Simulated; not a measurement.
# Free-standing square Cr monolayer, spacing 2.714 A from above and from the side

Free-standing square Cr monolayer, spacing 2.714 A; a = 2.714 Å in the plane. The picture shows the structure after relaxing the atoms with PBE.

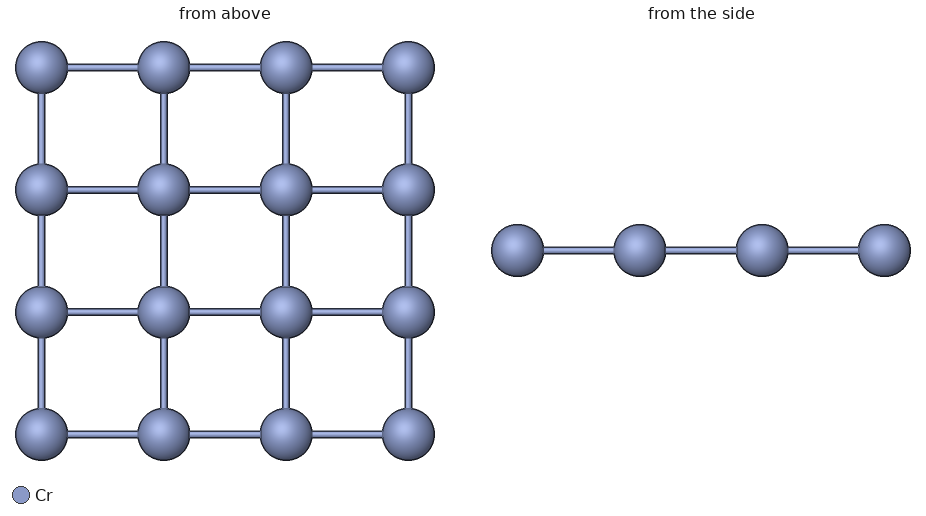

All atoms lie in one plane. Around each Cr lie four Cr, in a flat square, 2.71 Å away.

Cost of the run (relaxation of atoms, PBE, spin-polarised, Cr, 1 atom, k-mesh 16×16×1, cutoff 420 eV): 2.4 s of wall time on 4 threads of Arm Neoverse V1, shared host.
